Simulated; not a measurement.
# What other settings do to the phonons of CsSbSe3 (model cell, started as cubic perovskite with Sb in the octahedra)

Which inputs matter for the phonons of CsSbSe3 (model cell, started as cubic perovskite with Sb in the octahedra), and which break the run?

Method: DFT PBEsol, scalar-relativistic, plane waves, PAW; PAW set soft_1.

The structure was built from a prototype and need not be the compound's stable phase.

### 1. The starting structure

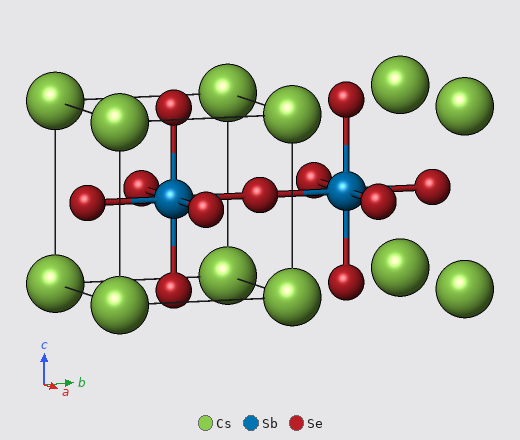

The starting structure, seen slightly off an axis (caesium green, antimony blue, selenium red). 1×2×1 cells are drawn. Some periodic images of atoms are drawn too.

### 2. Modes at Γ

The cell comes from relaxations at this level that are not shown. The zone centre comes first: it holds the modes that light can see, as far as symmetry allows. No field response is asked, since the mesh shows no gap.

File input.yaml:

```yaml
crystal:
  lattice:
    - [5.3818518704, 0.0, 0.0]
    - [0.0, 5.3818518704, 0.0]
    - [0.0, 0.0, 5.3818518704]
  atoms:
    - { symbol: Cs, position: [0.0, 0.0, 0.0] }
    - { symbol: Sb, position: [0.5, 0.5, 0.5] }
    - { symbol: Se, position: [0.5, 0.5, 0.0] }
    - { symbol: Se, position: [0.5, 0.0, 0.5] }
    - { symbol: Se, position: [0.0, 0.5, 0.5] }
kpoints:
  mp_grid: { grid: [8, 8, 8] }
hamiltonian:
  xc: pbesol
  pseudopotentials: { kind: paw, paw: { folder: soft_1 }, xc_functional: pbe }
scf:
  occupations: { method: methfessel_paxton, width: 0.2 }
output:
  eigenvalues: true
phonons:
  method: dfpt
```

Command:

```sh
dft run input.yaml --threads 8 --pin off --max-ram 16384MiB --backend cpu --events-out ev --progress --plain --runs-dir out
```

Numbers of over 12 decimals in the logs are rounded to 6 here.

Output:

```text
zone centre: on kpoints.mp_grid the ground state, and the responses unless they are solved on pairs of k-points, stand on 125 of the mesh's 512 k-points, reduced under 8 symmetry operations, with k and −k counted as one. Each operation leaves every solved displacement unchanged or reverses it
Engine: dft, aarch64-unknown-linux-gnu
Pseudopotentials: kind: paw
Pseudopotential: Cs, paw, valence charge 9, recommended cutoff 420 eV (normal), soft_1/Cs.paw
Pseudopotential: Sb, paw, valence charge 15, recommended cutoff 420 eV (normal), soft_1/Sb.paw
Pseudopotential: Se, paw, valence charge 16, recommended cutoff 420 eV (normal), soft_1/Se.paw
Functional definition: PBEsol
  exchange = pbesol_x
  correlation = pbesol_c
Crystal: 5 atoms, lattice volume = 155.882 Å³
Basis set: ecut = 420 eV, 2969 PW (Γ), exchange–correlation on 72×72×72 points (8 copies of the dense FFT grid, shifted against one another)
Bands: 44, of which v1, the nominal top of the filled ones, is band 36 counted from 1 (35 counted from 0)
Symmetry: 48 space group operations
k-points: 125 of 512 (irreducible under 8 space group operations)
Non-local potential: Cs, projectors of the file, l = 0: 3, l = 1: 2, l = 2: 2, l = 3: 2
Non-local potential: Sb, projectors of the file, l = 0: 2, l = 1: 2, l = 2: 2, l = 3: 1
Non-local potential: Se, projectors of the file, l = 0: 2, l = 1: 2, l = 2: 3, l = 3: 1
PAW form: soft (Blöchl's): semilocal exchange-correlation on the pseudo side does not see the compensation charge
PAW frozen core: Cs, regenerated for the run's functional, and the local potential with it (the file was generated under x = pbe(κ = 0.804, μ = 0.219515), c = pbe(β = 0.066725))
PAW frozen core: Sb, regenerated for the run's functional, and the local potential with it (the file was generated under x = pbe(κ = 0.804, μ = 0.219515), c = pbe(β = 0.066725))
PAW frozen core: Se, regenerated for the run's functional, and the local potential with it (the file was generated under x = pbe(κ = 0.804, μ = 0.219515), c = pbe(β = 0.066725))
PAW one-centre angular grid: Cs, 194 points (default); XC on 64 Gauss nodes
PAW one-centre angular grid: Sb, 590 points (default); XC on 64 Gauss nodes
PAW one-centre angular grid: Se, 590 points (default); XC on 64 Gauss nodes
Initial density: superposition of atomic densities (chi_scale 0.1, normalization cell, long waves kept (reshape's long-wave potential 0.00 eV rms))
Initial wavefunctions: pseudopotential atomic-orbital guess
Functional: x = pbesol(κ = 0.804, μ = 0.123457), c = pbesol(β = 0.046)
SCF iter   1: F=—  HF=-28269.915616 eV  |F-HF|=—  |Δ(HF+E_count)|=         —  Δρ=3.03e-2  dr2=3.71e0  ethr=3.10e-3  ⟨swp⟩=7.8  Hψ=23403  notcnv=0
preconditioner: auto → LDOS  [metal: Δε(μ)=0.078 eV  Ē_g=9.919 eV  σ=0.200 eV  W_gap=0.32  n_scr=32 (ndim 8)  ℏωp=16.3 eV  f_vac=0.024  D(μ)=3.85/eV (n_scr^D=26)  β→1.0]
SCF iter   2: F=—  HF=-28268.345997 eV  |F-HF|=—  |Δ(HF+E_count)|=    1.57e0  S|Δr|=    0.00e0  Δρ=1.17e-2  dr2=2.23e-1  ethr=3.10e-3  ⟨swp⟩=4.3  Hψ=10280  notcnv=0  defer=237
SCF iter   3: F=—  HF=-28268.293525 eV  |F-HF|=—  |Δ(HF+E_count)|=   5.25e-2  S|Δr|=    0.00e0  Δρ=2.40e-3  dr2=1.18e-2  ethr=3.10e-4  ⟨swp⟩=2.0  Hψ=11364  notcnv=0  defer=244
SCF iter   4: F=—  HF=-28268.286105 eV  |F-HF|=—  |Δ(HF+E_count)|=   7.42e-3  S|Δr|=    0.00e0  Δρ=5.87e-4  dr2=5.97e-4  ethr=1.65e-5  ⟨swp⟩=2.0  Hψ=10200  notcnv=0  defer=244
SCF iter   5: F=—  HF=-28268.286029 eV  |F-HF|=—  |Δ(HF+E_count)|=   7.62e-5  S|Δr|=    0.00e0  Δρ=1.96e-4  dr2=8.80e-5  ethr=8.30e-7  ⟨swp⟩=2.0  Hψ=9754  notcnv=0  defer=244
SCF iter   6: F=—  HF=-28268.286059 eV  |F-HF|=—  |Δ(HF+E_count)|=   3.05e-5  S|Δr|=    0.00e0  Δρ=6.30e-5  dr2=7.54e-6  ethr=1.22e-7  ⟨swp⟩=3.0  Hψ=10859  notcnv=0  defer=244
SCF iter   7: F=—  HF=-28268.286064 eV  |F-HF|=—  |Δ(HF+E_count)|=   4.15e-6  S|Δr|=    0.00e0  Δρ=1.23e-5  dr2=2.69e-7  ethr=1.05e-8  ⟨swp⟩=2.0  Hψ=7879  notcnv=0  defer=244
SCF iter   8: F=—  HF=-28268.286063 eV  |F-HF|=—  |Δ(HF+E_count)|=   4.75e-7  S|Δr|=    0.00e0  Δρ=1.78e-6  dr2=3.64e-9  ethr=3.74e-10  ⟨swp⟩=2.3  Hψ=9468  notcnv=0  defer=244
SCF iter   9: F=—  HF=-28268.286063 eV  |F-HF|=—  |Δ(HF+E_count)|=   2.16e-9  S|Δr|=    0.00e0  Δρ=3.41e-7  dr2=1.46e-10  ethr=5.05e-12  ⟨swp⟩=2.0  Hψ=9150  notcnv=0  defer=244
SCF iter  10: F=-28268.286063 eV  HF=-28268.286063 eV  |F-HF|=1.46e-11  |Δ(HF+E_count)|=  2.04e-10  S|Δr|=    0.00e0  Δρ=4.80e-8  dr2=4.16e-12  ethr=1.00e-12  ⟨swp⟩=14.8  Hψ=33448  notcnv=0
SCF 1 converged in 10 iterations: F = -28268.286063 eV  dr2 = 4.16e-12
  greatest PAW one-centre occupation: 1.000 electrons in one spin orbital (limit 2), on the Se atom at site 4 (counted from 0), in its partial waves of l = 2
DFPT response loops at Γ: preconditioner auto → Kerker (q_TF=auto, 2.399 Å⁻¹) (partly filled bands, converged f_vac=0.038); β = 1.00, the filter's whole step (`scf.mixing.beta` (0.50) is not read by the response loops under this deck's `scf.mixing.preconditioner`; to damp them name `kerker` or `kerker_dos`, under which they read `scf.mixing.beta`, and type it under 1.00, their step now; both keys bind the ground state too); Broyden in place of MSR1
SCF converged after 10 iterations
Stability not checked: this state was not tested for a lower state beside it, because cold or Methfessel-Paxton smearing, or corrected tetrahedra, fill the levels in a way that the test cannot read (fill_not_monotonic; see scf.lower_state_search)
Free energy (F): -28268.286063 eV
Harris-Foulkes:  -28268.286063 eV  (|F-HF|=1.46e-11)
Internal energy: -28268.291537 eV  (E = F + TS)
E sigma→0 (E₀):  -28268.287432 eV
Entropy (-TS):   0.005474 eV (1.095 meV/atom)
Fermi energy:    6.202069 eV
--- Per-component energies (eV) ---
  E_band       = -1450.853443
  E_kinetic    = 638.511276
  E_local      = -11211.535632  (includes V_loc(G=0)·N_el)
  E_nonlocal   = -642.268341
  E_hartree    = 5598.393738
  E_xc         = -529.254816
  E_vxc        = -498.309736  (∫ρ·V_xc dr)
  E_paw        = -15704.248959  (= ΣΔE_a)
  E_vpaw       = -934.037462  (= ΣTr[D̂ρ^β])
  E_aug_tail   = -0.001098  (compensation charges beyond the density's cutoff)
  E_ewald      = -6421.389080
  E_core_change = 3.501375  (= ΣΔE_core)
  E_smearing   = 0.005474  (= −TS)
  E_closure    = -0.000000  (closes the sum)
  Σ components = -28268.286063   (vs F -28268.286063, Δ=0.00e0)
--- Band table (eV; the first three rows and the last of 125) ---
  k-point 0: bands = [... 32 lower, 5.5994, 5.5994, 5.9322, 5.9322, 5.9322, 10.5422, 10.6744, 10.6744, ... 4 higher]
  k-point 1: bands = [... 32 lower, 5.5354, 5.5354, 5.8304, 5.8718, 5.8718, 10.8108, 10.8250, 10.9024, ... 4 higher]
  k-point 2: bands = [... 32 lower, 5.3849, 5.3849, 5.6739, 5.7411, 5.7411, 10.9344, 11.1713, 11.3238, ... 4 higher]
  k-point 124: bands = [... 32 lower, 5.1016, 6.6811, 6.6811, 6.6811, 6.9566, 6.9566, 6.9566, 8.8366, ... 4 higher]
--- Phonons (Γ-DFPT): 4 representative perturbations + reference, on 125 of 512 k-points (Σ response iterations 12) ---
  k mesh reduced under 8 symmetry operations, with k and −k counted as one. Each operation leaves every solved displacement unchanged or reverses it
  ASR residual: 1.882e-4 → 0.000e0 eV/Å²; symmetrization residual: 2.093e-5 eV/Å²
  ASR residual per site (eV/Å²): 5.55e-5 9.13e-5 1.88e-4 1.88e-4 1.88e-4
  Γ frequencies (cm⁻¹): -65.66 -65.66 -65.66 0.00 0.00 0.00 17.45 17.45 17.45 65.69 65.69 65.69 96.85 96.85 96.85
  non-analytic LO–TO correction: not included (Born effective charges unavailable; polar crystals: no LO–TO splitting at Γ)
```

Wall time 54 s (8 threads of Arm Neoverse V2, shared host); peak memory 3 GiB; 6.7 min of CPU time.

Reading the cycles: dr2 is the Hartree energy of the density residual (eV), the measure of convergence; HF is the Harris–Foulkes estimate of the energy, which meets the free energy F at convergence.

Numbers from this step:

```
volume per atom                                         : 31.18 Å³
gap on the k-mesh                                       : 0 eV
sum-rule residual before enforcement                    : 1.88e-4 eV/Å²
point group                                             : m-3m
highest optical mode at the zone centre (no LO-TO term) : 96.85 cm⁻¹
lowest optical zone-centre mode                         : -65.66 cm⁻¹
```

Patterns of degenerate modes are one choice out of their space. The modes at Γ (shares of kinetic energy by element, %) (negative means imaginary):

```csv
mode,frequency (cm⁻¹),symmetry,Cs %,Sb %,Se %
1,-65.7,T1u,3,50,46
2,-65.7,T1u,3,50,46
3,-65.7,T1u,3,50,46
4,0.0,acoustic,27,25,48
5,0.0,acoustic,27,25,48
6,0.0,acoustic,27,25,48
7,17.4,T2u,0,0,100
8,17.4,T2u,0,0,100
9,17.4,T2u,0,0,100
10,65.7,T1u,69,1,30
11,65.7,T1u,69,1,30
12,65.7,T1u,69,1,30
13,96.8,T1u,1,24,75
14,96.8,T1u,1,24,75
15,96.8,T1u,1,24,75
```

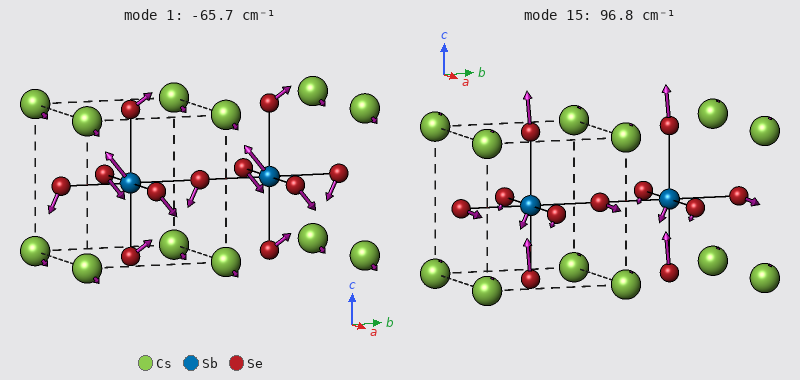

Displacement patterns of modes 1 and 15 at Γ; arrows are exaggerated. 1×2×1 cells are drawn. Some periodic images of atoms are drawn too.

Before it was imposed, the acoustic sum rule was missed by 1.9e-4 eV/Å². Small misses are needed for a sound result but don't prove that mesh and cutoff are converged. The lowest optical mode is imaginary, 65.7i cm⁻¹, so the energy falls along it.

### 3. The dispersion

Stability and thermal properties need the whole zone. Linear response on a 2×2×2 q mesh gives force constants as far as a supercell of that size would.

input.yaml: that of step 2 with these lines changed.

```diff
@@ -22 +22,8 @@
   method: dfpt
+  qmesh: [2, 2, 2]
+  temperatures: { t_max: 1000, t_step: 50 }
+  qpath:
+    path:
+      - [[0.0, 0.0, 0.0], [0.0, 0.5, 0.0], [0.5, 0.5, 0.0], [0.0, 0.0, 0.0], [0.5, 0.5, 0.5], [0.0, 0.5, 0.0]]
+      - [[0.5, 0.5, 0.5], [0.5, 0.5, 0.0]]
+    npoints: 10
```

Output:

```text
[...]
Crystal: 5 atoms, lattice volume = 155.882 Å³
Basis set: ecut = 420 eV, 2969 PW (Γ), exchange–correlation on 72×72×72 points (8 copies of the dense FFT grid, shifted against one another)
Bands: 44, of which v1, the nominal top of the filled ones, is band 36 counted from 1 (35 counted from 0)
Symmetry: 48 space group operations
k-points: 35 of 512
[...]
SCF iter   1: F=—  HF=-28269.915602 eV  |F-HF|=—  |Δ(HF+E_count)|=         —  Δρ=3.03e-2  dr2=3.71e0  ethr=3.10e-3  ⟨swp⟩=8.1  Hψ=6602  notcnv=0
[...]
SCF iter  10: F=-28268.286063 eV  HF=-28268.286063 eV  |F-HF|=1.82e-11  |Δ(HF+E_count)|=  2.07e-10  S|Δr|=    0.00e0  Δρ=4.81e-8  dr2=4.17e-12  ethr=1.00e-12  ⟨swp⟩=14.7  Hψ=9280  notcnv=0
SCF 1 converged in 10 iterations: F = -28268.286063 eV  dr2 = 4.17e-12
[...]
iter 1 solved again at ethr=1.91e-7 eV; its pass at ethr=3.10e-3 eV (dr2=1.38e-4 eV) is discarded
SCF iter   1: F=—  HF=-28268.286065 eV  |F-HF|=—  |Δ(HF+E_count)|=         —  Δρ=4.18e-7  dr2=2.42e-10  ethr=1.91e-7  ⟨swp⟩=3.3  Hψ=10367  notcnv=0
eigensolver tolerance schedule: the retry pair's looser diagonalisation over-reported the residual by 568886.87 of it (diagonalisation noise at an unbounded share of the residual, at the tolerance the schedule requests for it); recorded, not acted on — ethr = c·dr2/N_el stays at c = 1.0e-1
[...]
SCF iter   2: F=—  HF=-28268.286063 eV  |F-HF|=—  |Δ(HF+E_count)|=   1.97e-6  S|Δr|=    0.00e0  Δρ=4.18e-7  dr2=2.62e-10  ethr=1.00e-12  ⟨swp⟩=4.2  Hψ=4632  notcnv=0
[...]
SCF iter   5: F=-28268.286063 eV  HF=-28268.286063 eV  |F-HF|=1.46e-11  |Δ(HF+E_count)|=    0.00e0  S|Δr|=    0.00e0  Δρ=7.08e-8  dr2=6.47e-12  ethr=1.00e-12  ⟨swp⟩=3.5  Hψ=4830  notcnv=0
SCF 2 converged in 5 iterations: F = -28268.286063 eV  dr2 = 6.47e-12
phonons: the bands overlap, so this run is a metal and interpolates without the dipole-dipole term. If the crystal is really an insulator or semiconductor, its LO-TO splitting is missing
NSCF: frozen V_eff on 35 k-points
[...]
DFPT response loops at q = (0, 0, 0) (fractional): preconditioner auto → Kerker (q_TF=auto, 2.399 Å⁻¹) (partly filled bands, converged f_vac=0.038); β = 1.00, the filter's whole step (`scf.mixing.beta` (0.50) is not read by the response loops under this deck's `scf.mixing.preconditioner`; to damp them name `kerker` or `kerker_dos`, under which they read `scf.mixing.beta`, and type it under 1.00, their step now; both keys bind the ground state too); Broyden in place of MSR1
[...]
SCF converged after 10 iterations
[...]
Free energy (F): -28268.286063 eV
[...]
Internal energy: -28268.291537 eV  (E = F + TS)
E sigma→0 (E₀):  -28268.287432 eV
Entropy (-TS):   0.005474 eV (1.095 meV/atom)
Fermi energy:    6.202069 eV
[...]
--- Band table (eV; the first three rows and the last of 35) ---
  k-point 0: bands = [... 32 lower, 5.5994, 5.5994, 5.9322, 5.9322, 5.9322, 10.5422, 10.6744, 10.6744, ... 4 higher]
  k-point 1: bands = [... 32 lower, 5.5354, 5.5354, 5.8304, 5.8718, 5.8718, 10.8108, 10.8250, 10.9024, ... 4 higher]
  k-point 2: bands = [... 32 lower, 5.3849, 5.3849, 5.6739, 5.7411, 5.7411, 10.9344, 11.1713, 11.3238, ... 4 higher]
  k-point 34: bands = [... 32 lower, 5.1016, 6.6811, 6.6811, 6.6811, 6.9566, 6.9566, 6.9566, 8.8366, ... 4 higher]
--- Phonons (Γ-DFPT): 4 representative perturbations + reference (Σ response iterations 12) ---
  ASR residual: 2.033e-4 → 0.000e0 eV/Å²; symmetrization residual: 2.284e-5 eV/Å²
  ASR residual per site (eV/Å²): 5.86e-5 9.45e-5 2.03e-4 2.03e-4 2.03e-4
[...]
--- Phonons (arbitrary-q DFPT): 4 irreducible q on the 2×2×2 mesh ---
  q = [0.0000, 0.0000, 0.0000] (star 1, of the zone-centre solve; hermiticity 2.38e-5, symmetrization 4.33e-11): -65.66 -65.66 -65.66 -0.00 0.00 0.00 17.45 17.45 17.45 65.69 65.69 65.69 96.85 96.85 96.85
  q = [0.0000, 0.0000, -0.5000] (star 3, 9 solved perturbations in 975 linear systems a pass and spin channel, the states on 125 of 512 k-point pairs; hermiticity 4.95e-6, symmetrization 1.05e-7): -67.88 -63.39 -49.73 -49.73 -42.90 -42.90 38.82 38.82 54.01 59.13 59.13 106.59 106.59 129.25 142.72
[...]
sum rule: each row above includes the acoustic sum rule's correction from the zone centre's row sums; it moved no ω² by more than (0.84 cm⁻¹)²
  mesh force constants: q→R imaginary residual 5.22e-18; ASR residual 2.033e-4 → 0.000e0 eV/Å²; symmetrization residual 5.329e-15 eV/Å²
  interpolated dispersion: 62 rows × 15 modes
  density of states and harmonic sums: on the 12×12×12 q-mesh, interpolated from the force constants of a 2×2×2 supercell (no non-analytic term)
  largest difference from the sums on the solved wave vectors: F 7.66e-3 eV, S 1.58e-5 and C_V 8.80e-6 eV/K
  zero-point energy: 0.050538 eV/cell   skipped modes (ω ≤ 0): 453, of them read as no rigid motion or as one in doubt: 450 (5.529e0 modes/cell left out, lowest -67.88 cm⁻¹)   left out of the sums: 3.69e-1 of the cell's modes: C_V's classical limit lies that fraction below 3 k_B per atom; for a crystal, a wire or a layer, F and S can be off by more, and a phonons.interpolated_qmesh denser along its periods is the remedy for the sampling
```

Elapsed: 4.2 min, on 8 threads; peak memory 2.5 GiB.

This step gave:

```
sum-rule residual before enforcement                    : 2.03e-4 eV/Å²
lowest frequency on the path                            : -67.88 cm⁻¹
highest frequency on the path or at a solved wavevector : 165.5 cm⁻¹
lowest mode on the q mesh (acoustic modes at Γ apart)   : -67.88 cm⁻¹
```

Frequencies (cm⁻¹) solved at each irreducible wavevector; negative means imaginary. Frequencies by wavevector, by row:

```csv
q in reciprocal lattice units,star,mode 1,mode 2,mode 3,mode 4,mode 13,mode 14,mode 15
0 0 0,1,-65.7,-65.7,-65.7,0,96.8,96.8,96.8
0 0 -0.5,3,-67.9,-63.4,-49.7,-49.7,106.6,129.2,142.7
0 -0.5 -0.5,3,-65.4,-65.4,-34.5,-34.4,131.5,134.3,152.7
-0.5 -0.5 -0.5,1,-57.5,-57.5,-57.5,33.6,134.1,134.1,165.5
```

Symmetry leaves 4 wavevectors to solve. The lowest mode among them, the acoustic zeros apart, lies at q = (0, 0, -0.5) and is imaginary, 67.9i cm⁻¹, so the energy falls along it.

### 4. Test: Raman by displacements

The change under test: Raman by displacements. Against the base run the input also has a cap on SCF iterations.

This step: DFT PBEsol, scalar-relativistic, plane waves, PAW.

input.yaml, the sections that differ from step 3:

```yaml
scf:
  occupations: { method: methfessel_paxton, width: 0.2 }
  max_iter: 90
phonons:
  method: fd
  supercell: [1, 1, 1]
  raman: true
# crystal, kpoints, hamiltonian, output: as in step 3
```

Output:

```text
Error: invalid value for `phonons.raman`: set with method: fd — Raman tensors are formed of the response to a field inside a basis, which finite displacements do not solve; remove raman or use method: dfpt
```

Wall time 0.02 s (8 threads); peak memory 0.031 GiB.

The program refused the input before any cycle.

The program's message: “Error: invalid value for `phonons.raman`: set with method: fd — Raman tensors are formed of the response to a field inside a basis, which finite displacements do not solve; remove raman or use method: …”

The fault put into the input: Raman tensors asked of finite displacements.

[end of part 1 of 2]

[Logs are printed without paths, hosts, clocks, repeated set-up lines and the standing remarks that a program may print on its own settings, such as how far it seeks lower states.]

[Hosts, paths, dates, database ids (printed as entryN), source tags and the programs' standing remarks are cut or masked in the printed files.]
